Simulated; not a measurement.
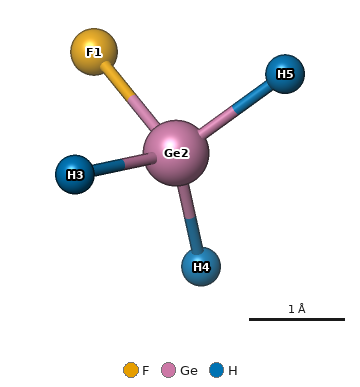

Figure 1. The input geometry (ball-and-stick view, seen at a tilt; atoms are numbered from 1 in the order of the input). Sticks mark near contacts.

## Single-point calculation of GeH$_{3}$F

GeH$_{3}$F, computed with r2SCAN/def2-TZVPD, RKS, dispersion D3(BJ)-ATM.

Input file:
```yaml
crystal:
  periodic: [false, false, false]
  atoms:
    - {symbol: F, position_ang: [1.727930, -1.099200, 0.291500]}
    - {symbol: Ge, position_ang: [1.174120, -1.453490, -1.355740]}
    - {symbol: H, position_ang: [2.393660, -2.128940, -1.915710]}
    - {symbol: H, position_ang: [0.040890, -2.387120, -1.103340]}
    - {symbol: H, position_ang: [0.878230, -0.108930, -1.903190]}
basis:
  gaussian: {orbitals: def2-TZVPD}
hamiltonian: {xc: {name: r2SCAN}, dispersion: d3bjatm}
```

Run on 1 thread of Intel Xeon @ 2.50GHz (Skylake/Cascade Lake), 189 GiB of memory available, shared host.

Launched with:
```bash
dft run input.yaml --threads 1 --pin off --max-ram 2610MiB --events-out events.jsonl --progress --plain --runs-dir runs
```

Log:
```
Functional definition: r2SCAN
  name "r2SCAN"
  parameter k0 = 0.174
  parameter k1 = 0.065
  parameter a1 = 4.9479
  exchange = r2scan_x(k0 = k0, k1 = k1, a1 = a1)
  correlation = r2scan_c
723 factors; their error is unknown
mean field evaluation 1: about -59282.2330 eV, gradient 4.1e1 eV
mean field evaluation 2: about -59272.7392 eV, gradient 9.0e1 eV
mean field evaluation 4: about -59284.3945 eV, gradient 3.4e0 eV
mean field evaluation 8: about -59284.4072 eV, gradient 1.7e-2 eV
mean field -59284.40050962 eV, -2178.6615343187 hartree, gradient 6.5e-5 eV, S^2 0.000000; 0 other end points of the search recorded, 0 dependent functions left out
reference -59284.40052233 eV, -2178.6615347858 hartree; 22, 22 occupied and 99, 99 virtual orbitals, 723 factors
Total energy: -59284.41316714 eV, -2178.6619994737 hartree
```

Summary:

| quantity | value |
| --- | --- |
| outcome | converged |
| total energy | −2178.661999 hartree |
| SCF energy | −2178.661535 hartree |
| dispersion energy | −0.000465 hartree |
| basis functions | 121 |
| SCF solution under orbital rotations | stable |
| wall time | 5.4 s |
| peak memory | 0.15 GiB |
